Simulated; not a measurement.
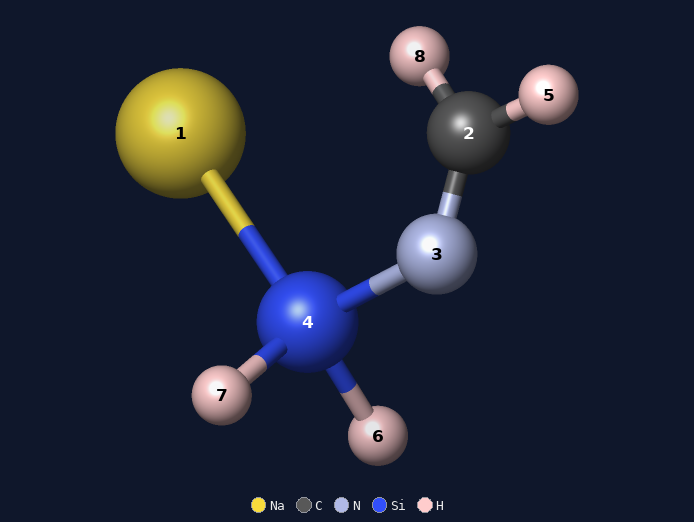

The atoms are numbered. The computed structure is the end point of a PBE0-D4/def2-TZVP optimisation. No frequency run is at hand to confirm it as a minimum.

Give the bond lengths.

```tsv
bond	length (Å)
Na1–Si4	2.794
C2–N3	1.251
C2–H5	1.098
C2–H8	1.113
N3–Si4	1.789
Si4–H6	1.504
Si4–H7	1.504
```

Time and hardware: the PBE0-D4/def2-TZVP run behind this (8 atoms in its input) took 19 s on 2 threads of Intel Xeon 6975P-C. The host was shared with other jobs. The program was a development build.
